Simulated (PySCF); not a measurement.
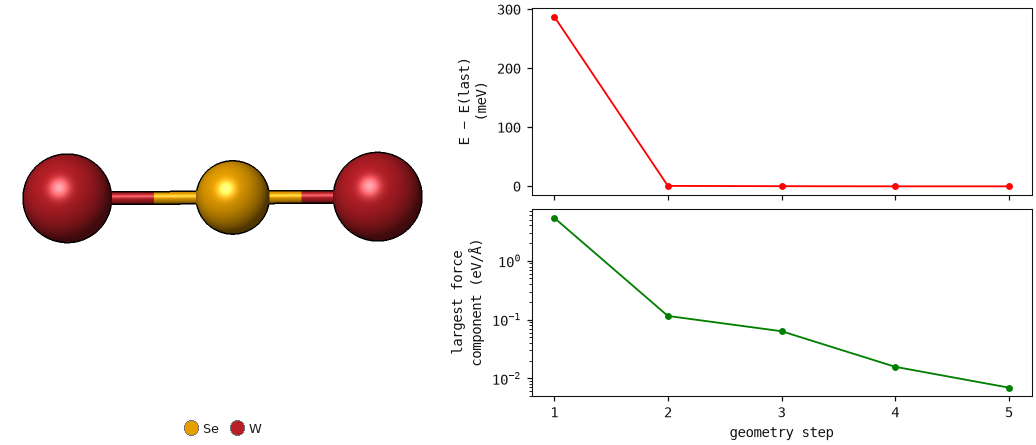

Beside the plot: the molecule at the start.

History of a geometry optimisation. The start has point group C∞v, which is kept. A held symmetry can leave a saddle point.

The run: W2Se molecule, by RKS-based PBE0, Se def2-TZVP, W def2-TZVP with ECP60; non-relativistic Hamiltonian with scalar-relativistic core potentials; density fitting (PySCF).

Question: How did it end, and what did it gain?

Answer: The optimisation met its thresholds at geometry 5, counting the start as the first. The energy fell by about 290 meV from the first step to the last. The largest force component goes from about 5.4 eV/Å at the start to 7 × 10⁻³ eV/Å at the end.

Run time: the PySCF run behind this (3 atoms in its input) took 17 s (wall time) on 4 threads (processor not recorded).
